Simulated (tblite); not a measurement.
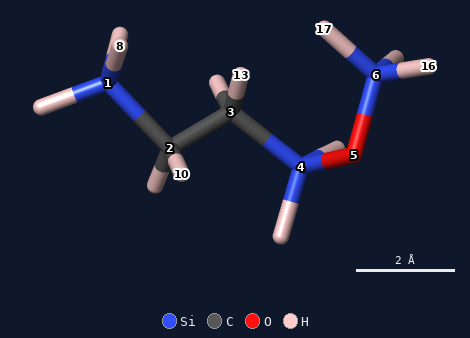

**Figure 1.** The starting structure (stick view, seen at a tilt; atoms are numbered from 1 in the order of the input). Bond lengths as drawn: C–C 1.54 Å, C–H 1.11 to 1.13 Å, C–Si 1.85 to 1.86 Å, H–Si 1.45 to 1.50 Å and O–Si 1.70 to 1.74 Å.

**Geometry relaxation of C₂H₁₂OSi₃**

- system: C₂H₁₂OSi₃, SMILES [SiH3]CC[SiH2]O[SiH3]
- method: GFN2-xTB geometry optimisation, gas phase (tblite 0.8.0)

It belongs to a series of runs on one base structure; here: S replaced by O.

**Input**
```
{"job": {"kind": "relax", "xc": "GFN2-xTB", "basis": "xTB"}, "charge": 0, "multiplicity": 1}
Si    -2.619500     1.125600    -0.392700
C     -1.617300    -0.419900    -0.104600
C     -0.257600    -0.126300    -0.762900
Si     0.935700    -1.527600    -0.615700
O      2.052100    -1.045500     0.633100
Si     2.797900     0.375200     0.082400
H     -4.051000     0.873400    -0.382300
H     -2.226000     2.199800     0.574500
H     -2.200300     1.625100    -1.710800
H     -1.479300    -0.628100     0.987700
H     -2.065700    -1.317400    -0.573200
H     -0.433400     0.167500    -1.838100
H      0.082700     0.798100    -0.247900
H      0.265500    -2.776000    -0.189600
H      1.717700    -1.721200    -1.833800
H      3.898600     0.675000     1.027900
H      1.942600     1.571100     0.104400
H      3.248500     0.157500    -1.299600
```

The first line tells a small driver script what to run in tblite; the rest is the geometry in Å.

Hardware: 1 CPU thread, shared host.

Launched with:
```bash
OMP_NUM_THREADS=1 python <driver script> task.json out
```

**What the program printed**
```
step      E/eV     max force
  0    -536.61144    2.625
  1    -536.82979    1.660
  2    -536.92013    0.646
  3    -536.95976    0.703
  4    -537.02596    0.555
  5    -537.05710    0.585
  6    -537.11543    0.678
  7    -537.17075    0.821
  8    -537.22333    0.732
  9    -537.27143    0.537
 10    -537.31583    0.633
 11    -537.36482    0.623
 12    -537.42273    0.692
 13    -537.46384    0.462
 14    -537.47947    0.270
 15    -537.49058    0.259
 16    -537.50531    0.235
 17    -537.51498    0.220
 18    -537.52136    0.176
 19    -537.52699    0.191
 20    -537.53448    0.230
 21    -537.54425    0.305
 22    -537.55440    0.293
 23    -537.56231    0.218
 24    -537.56797    0.183
 25    -537.57210    0.230
 26    -537.57619    0.173
 27    -537.58017    0.139
 28    -537.58293    0.133
 29    -537.58601    0.127
 30    -537.58967    0.152
 31    -537.59345    0.147
 32    -537.59707    0.148
 33    -537.60056    0.126
 34    -537.60373    0.118
 35    -537.60643    0.116
 36    -537.60877    0.110
 37    -537.61103    0.106
 38    -537.61336    0.109
 39    -537.61545    0.125
 40    -537.61685    0.102
 41    -537.61781    0.125
 42    -537.61885    0.098
 43    -537.62086    0.084
 44    -537.62227    0.077
 45    -537.62388    0.077
 46    -537.62489    0.080
 47    -537.62592    0.068
 48    -537.62684    0.068
 49    -537.62776    0.063
 50    -537.62870    0.069
 51    -537.62977    0.078
 52    -537.63085    0.122
 53    -537.63227    0.098
 54    -537.63391    0.090
 55    -537.63496    0.066
 56    -537.63573    0.055
 57    -537.63629    0.051
 58    -537.63679    0.043
 59    -537.63736    0.089
 60    -537.63807    0.069
 61    -537.63898    0.056
 62    -537.63965    0.056
 63    -537.64006    0.052
 64    -537.64058    0.053
 65    -537.64110    0.055
 66    -537.64172    0.047
 67    -537.64243    0.043
 68    -537.64323    0.061
 69    -537.64408    0.083
 70    -537.64496    0.071
 71    -537.64582    0.077
 72    -537.64669    0.068
 73    -537.64768    0.092
 74    -537.64892    0.112
 75    -537.65036    0.093
 76    -537.65178    0.087
 77    -537.65319    0.084
 78    -537.65413    0.107
 79    -537.65538    0.092
 80    -537.65663    0.087
 81    -537.65819    0.109
 82    -537.66021    0.156
 83    -537.66282    0.178
 84    -537.66511    0.131
 85    -537.66641    0.088
 86    -537.66674    0.094
 87    -537.66778    0.067
 88    -537.66859    0.071
 89    -537.67014    0.087
 90    -537.67105    0.072
 91    -537.67172    0.048
 92    -537.67215    0.030
 93    -537.67247    0.035
 94    -537.67270    0.031
 95    -537.67291    0.029
 96    -537.67312    0.023
 97    -537.67329    0.040
 98    -537.67343    0.020
 99    -537.67353    0.023
100    -537.67361    0.021
101    -537.67371    0.022
102    -537.67382    0.025
103    -537.67394    0.029
104    -537.67409    0.027
105    -537.67433    0.036
106    -537.67472    0.048
107    -537.67533    0.067
108    -537.67606    0.069
109    -537.67668    0.049
110    -537.67718    0.047
111    -537.67768    0.053
112    -537.67842    0.057
113    -537.67963    0.061
114    -537.68125    0.062
115    -537.68276    0.084
116    -537.68387    0.076
117    -537.68417    0.116
118    -537.68522    0.058
119    -537.68569    0.047
120    -537.68630    0.060
121    -537.68697    0.052
122    -537.68772    0.070
123    -537.68850    0.069
124    -537.68944    0.078
125    -537.69006    0.072
126    -537.69081    0.055
127    -537.69127    0.046
128    -537.69155    0.033
129    -537.69185    0.047
130    -537.69231    0.072
131    -537.69274    0.072
132    -537.69313    0.056
133    -537.69336    0.033
134    -537.69346    0.019
135    -537.69351    0.020
136    -537.69355    0.022
137    -537.69360    0.025
138    -537.69369    0.024
139    -537.69376    0.028
140    -537.69387    0.022
141    -537.69395    0.017
142    -537.69401    0.019
143    -537.69406    0.022
144    -537.69413    0.020
145    -537.69417    0.014
146    -537.69421    0.010
147    -537.69423    0.010
148    -537.69426    0.012
149    -537.69429    0.013
150    -537.69432    0.015
151    -537.69436    0.016
152    -537.69441    0.014
153    -537.69444    0.013
154    -537.69447    0.014
155    -537.69450    0.013
156    -537.69452    0.016
157    -537.69455    0.012
158    -537.69458    0.010
159    -537.69460    0.012
160    -537.69464    0.014
161    -537.69468    0.015
162    -537.69473    0.016
163    -537.69477    0.020
164    -537.69481    0.028
165    -537.69485    0.028
166    -537.69491    0.018
167    -537.69498    0.020
168    -537.69504    0.022
169    -537.69513    0.030
170    -537.69525    0.031
171    -537.69542    0.033
172    -537.69549    0.037
173    -537.69560    0.029
174    -537.69564    0.019
175    -537.69569    0.013
176    -537.69575    0.017
177    -537.69579    0.019
178    -537.69584    0.017
179    -537.69587    0.014
180    -537.69590    0.012
181    -537.69593    0.012
182    -537.69596    0.014
183    -537.69601    0.015
184    -537.69605    0.012
185    -537.69609    0.010
```

**Trajectory as extended XYZ (Å, eV, eV/Å), 6 of the 186 frames kept, from step=0 to step=185**
```
18
Properties=species:S:1:pos:R:3:forces:R:3 step=0 energy=-536.61144
Si   -2.6195    1.1256   -0.3927   -0.2860   1.0540   0.1350
C    -1.6173   -0.4199   -0.1046    0.2200  -0.7960   0.2600
C    -0.2576   -0.1263   -0.7629   -1.0280   1.2880  -0.4060
Si    0.9357   -1.5276   -0.6157    1.2490  -0.8190   1.5540
O     2.0521   -1.0455    0.6331   -0.4940   1.0750  -2.3430
Si    2.7979    0.3752    0.0824    0.4860  -0.5860   1.0780
H    -4.0510    0.8734   -0.3823   -0.1680   0.0140   0.0780
H    -2.2260    2.1998    0.5745   -0.2080  -0.4290  -0.2420
H    -2.2003    1.6251   -1.7108   -0.2260   0.0510  -0.0280
H    -1.4793   -0.6281    0.9877   -0.0720   0.0110  -0.9320
H    -2.0657   -1.3174   -0.5732    0.1470   0.3790   0.3610
H    -0.4334    0.1675   -1.8381    0.1960  -0.3630   0.9610
H     0.0827    0.7981   -0.2479    0.0890  -0.6280  -0.4980
H     0.2655   -2.7760   -0.1896    0.3630   0.3400   0.0690
H     1.7177   -1.7212   -1.8338   -0.0480  -0.1360  -0.0510
H     3.8986    0.6750    1.0279   -0.3470  -0.3880  -0.2430
H     1.9426    1.5711    0.1044    0.0530  -0.1580   0.0300
H     3.2485    0.1575   -1.2996    0.0730   0.0910   0.2170
18
Properties=species:S:1:pos:R:3:forces:R:3 step=37 energy=-537.61103
Si   -2.8558    1.1535   -0.3842   -0.0010  -0.0750  -0.0170
C    -1.7630   -0.4000   -0.2580   -0.0380  -0.0460  -0.0190
C    -0.4081   -0.1733   -0.9343   -0.0480   0.0760   0.0220
Si    0.9040   -1.5101   -0.6101    0.0280   0.0500  -0.0080
O     2.2738   -0.7739   -0.1330    0.0740   0.0270  -0.0020
Si    3.2690    0.4706    0.1641    0.0390   0.0340  -0.0100
H    -4.2553    0.8113   -0.1159    0.0200   0.0180   0.0120
H    -2.3847    2.1433    0.5877   -0.0090   0.0200  -0.0090
H    -2.7317    1.7048   -1.7386   -0.0410  -0.0020   0.0370
H    -1.6241   -0.6846    0.7873    0.0420   0.0840  -0.0080
H    -2.2492   -1.2554   -0.7279   -0.0410  -0.0320  -0.0490
H    -0.5860   -0.0614   -2.0063    0.0460   0.0230   0.0150
H     0.0033    0.7794   -0.5924   -0.0020   0.0430   0.0000
H     0.5372   -2.3758    0.5064    0.0110  -0.0480   0.0330
H     1.2311   -2.2384   -1.8356    0.0330  -0.0440   0.0170
H     4.0759    0.0760    1.3194   -0.0640  -0.0380  -0.0470
H     2.4665    1.6625    0.4649    0.0350  -0.0550  -0.0250
H     4.0883    0.6779   -1.0348   -0.0830  -0.0330   0.0570
18
Properties=species:S:1:pos:R:3:forces:R:3 step=74 energy=-537.64892
Si   -3.0163    1.0558   -0.4305   -0.0260   0.0420  -0.0190
C    -1.7931   -0.3935   -0.3648   -0.0240  -0.0020   0.0070
C    -0.4102   -0.0169   -0.9011   -0.0040  -0.0320   0.0180
Si    0.9139   -1.3347   -0.5518    0.0290   0.0120   0.1080
O     2.3861   -0.6424   -0.5614   -0.0180   0.0120   0.0050
Si    3.4545    0.3519    0.1444   -0.0470  -0.0120  -0.0130
H    -4.2967    0.6332    0.1355   -0.0490  -0.0090  -0.0150
H    -2.5034    2.1881    0.3424    0.0380   0.0080   0.0380
H    -3.1829    1.4869   -1.8186   -0.0360  -0.0030  -0.0440
H    -1.7067   -0.7475    0.6641    0.0260   0.0100   0.0070
H    -2.1850   -1.2357   -0.9385    0.0470  -0.0220   0.0050
H    -0.4935    0.1638   -1.9754    0.0280   0.0490   0.0260
H    -0.0912    0.9292   -0.4540   -0.0180  -0.0210  -0.0090
H     0.7175   -1.9104    0.7843   -0.0180  -0.0030  -0.0370
H     1.0064   -2.3576   -1.5852    0.0090  -0.0460  -0.0630
H     4.0499   -0.3722    1.2655    0.0290  -0.0020  -0.0120
H     2.7466    1.5383    0.6261    0.0150   0.0360   0.0100
H     4.3955    0.6701   -0.9220    0.0200  -0.0170  -0.0130
18
Properties=species:S:1:pos:R:3:forces:R:3 step=111 energy=-537.67768
Si   -3.1201    0.9993   -0.5685   -0.0080   0.0190  -0.0290
C    -1.8364   -0.3835   -0.3421    0.0200   0.0080  -0.0080
C    -0.4070    0.0814   -0.6272    0.0240   0.0140   0.0040
Si    0.8876   -1.2989   -0.4710    0.0020   0.0070  -0.0330
O     2.3682   -0.6311   -0.4684    0.0000   0.0010   0.0310
Si    3.5814    0.3087    0.0457    0.0070  -0.0050  -0.0120
H    -4.4116    0.5595   -0.0365   -0.0140  -0.0080  -0.0290
H    -2.6974    2.2057    0.1466    0.0210  -0.0040   0.0240
H    -3.2369    1.3166   -1.9945   -0.0160  -0.0010   0.0050
H    -1.8914   -0.7745    0.6749    0.0370  -0.0010   0.0290
H    -2.0776   -1.2244   -0.9949    0.0060  -0.0010  -0.0290
H    -0.3553    0.5130   -1.6306   -0.0500  -0.0050   0.0160
H    -0.1484    0.8918    0.0591   -0.0370   0.0190   0.0100
H     0.7039   -2.0427    0.7779    0.0380   0.0100   0.0060
H     0.9167   -2.1728   -1.6423   -0.0190  -0.0300  -0.0020
H     4.2423   -0.4113    1.1314    0.0220  -0.0080   0.0100
H     3.0361    1.5801    0.5237   -0.0070   0.0010  -0.0060
H     4.4372    0.4895   -1.1244   -0.0260  -0.0160   0.0120
18
Properties=species:S:1:pos:R:3:forces:R:3 step=148 energy=-537.69426
Si   -3.2693    0.8927   -0.6624    0.0020  -0.0100  -0.0020
C    -1.8884   -0.3866   -0.3992   -0.0010   0.0020   0.0010
C    -0.4889    0.2240   -0.4882    0.0020  -0.0050  -0.0060
Si    0.8705   -1.0799   -0.2539    0.0060  -0.0050   0.0010
O     2.3174   -0.3597   -0.3691    0.0070   0.0080   0.0040
Si    3.8151    0.1816   -0.0917   -0.0080  -0.0020  -0.0040
H    -4.5732    0.2293   -0.5919    0.0000   0.0040   0.0020
H    -3.1852    1.9214    0.3774    0.0010   0.0060   0.0000
H    -3.1085    1.5189   -1.9772   -0.0010   0.0020   0.0020
H    -2.0061   -0.8658    0.5746   -0.0040  -0.0050   0.0010
H    -1.9764   -1.1855   -1.1382    0.0010   0.0030  -0.0020
H    -0.3730    0.7140   -1.4578    0.0040   0.0040   0.0020
H    -0.3924    1.0123    0.2625    0.0010  -0.0050  -0.0040
H     0.7821   -1.7039    1.0695   -0.0020   0.0050   0.0000
H     0.8505   -2.0826   -1.3211   -0.0040  -0.0030   0.0000
H     4.4476   -0.7176    0.8720    0.0050   0.0020   0.0010
H     3.6812    1.5364    0.4412    0.0030   0.0020   0.0050
H     4.4887    0.1575   -1.3878   -0.0120  -0.0020   0.0000
18
Properties=species:S:1:pos:R:3:forces:R:3 step=185 energy=-537.69609
Si   -3.2885    0.8709   -0.7098   -0.0050   0.0000   0.0060
C    -1.8985   -0.3978   -0.4418    0.0030   0.0060  -0.0050
C    -0.5130    0.2485   -0.4034    0.0070   0.0030  -0.0020
Si    0.8675   -1.0250   -0.1309   -0.0020  -0.0070  -0.0020
O     2.2838   -0.2386   -0.1525   -0.0010   0.0020   0.0010
Si    3.8524    0.1507   -0.1590   -0.0010   0.0060   0.0050
H    -4.5815    0.1851   -0.7664    0.0040  -0.0010  -0.0020
H    -3.2942    1.8315    0.3966    0.0040   0.0000   0.0040
H    -3.0578    1.5900   -1.9658   -0.0010  -0.0080   0.0000
H    -2.0631   -0.9441    0.4892   -0.0070   0.0060  -0.0040
H    -1.9211   -1.1463   -1.2363    0.0030  -0.0040   0.0010
H    -0.3433    0.7898   -1.3372   -0.0020  -0.0010   0.0020
H    -0.4903    1.0002    0.3893    0.0020   0.0000  -0.0020
H     0.7560   -1.6699    1.1802    0.0000   0.0010  -0.0030
H     0.9041   -2.0189   -1.2075    0.0000   0.0040   0.0040
H     4.5576   -0.7916    0.7087   -0.0040   0.0020  -0.0020
H     3.9080    1.5201    0.3478    0.0020  -0.0050   0.0040
H     4.3134    0.0517   -1.5423   -0.0010  -0.0030  -0.0060
```

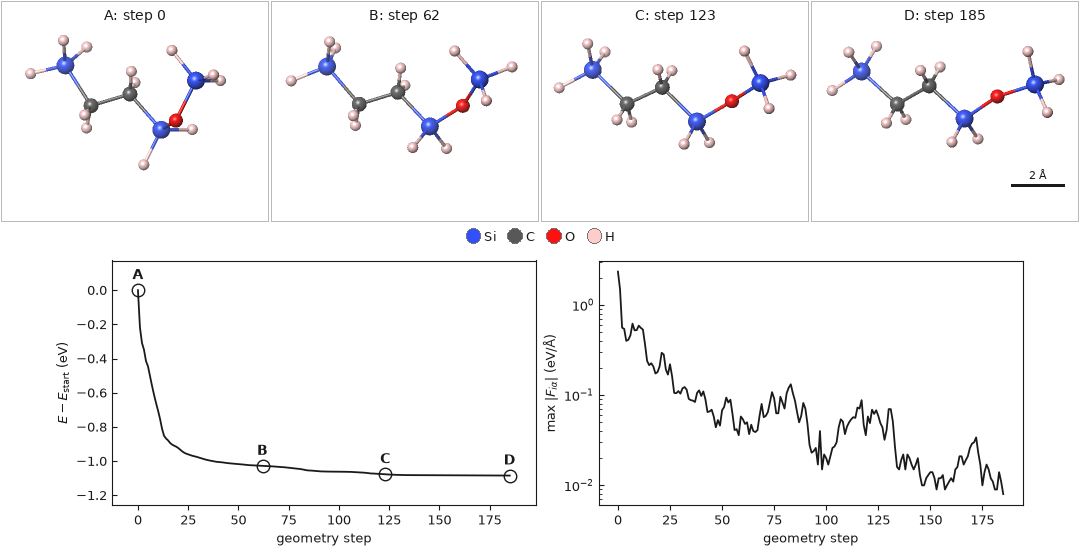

**Figure 2.** Frames of the relaxation (ball-and-stick view, seen at a tilt) above the curves, on which the letters mark them (steps are counted from 0).

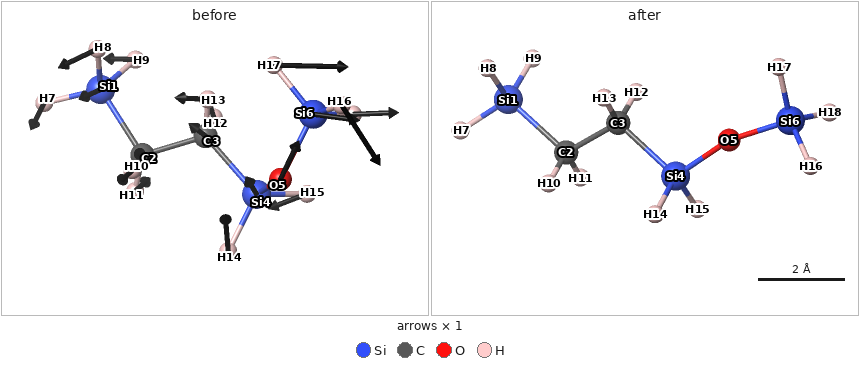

**Figure 3.** Before (left) and after (right) the relaxation, at one scale (ball-and-stick view, seen at a tilt). The black arrows give the displacements, at true length. After 185 geometry steps the energy has fallen by 1.085 eV. Largest force component: 2.3 eV/Å at the start, 0.008 eV/Å at the end. The atom that moves furthest after the best rigid fit is H17 (1.99 Å). By element the largest moves are H 1.99 Å, O 1.17 Å, Si 1.11 Å, C 0.59 Å. Among the contacts that change: Si4–O5 1.743 → 1.620 Å, O5–Si6 1.696 → 1.616 Å, C3–Si4 1.846 → 1.898 Å, Si1–C2 1.864 → 1.901 Å. Among the angles that change: Si4–O5–Si6 106.3° → 164.9°, O5–Si6–H17 114.9° → 105.1°, Si1–C2–C3 104.5° → 112.6°. (Atoms are counted from 1 in the order of the input.)

**Results in brief**

```tsv
quantity	value
outcome	converged
total energy	−537.6961 eV
wall time	2.5 s
peak memory	0.18 GiB
```

Hardware used: one thread of Arm Neoverse N1. The machine was shared with other jobs.
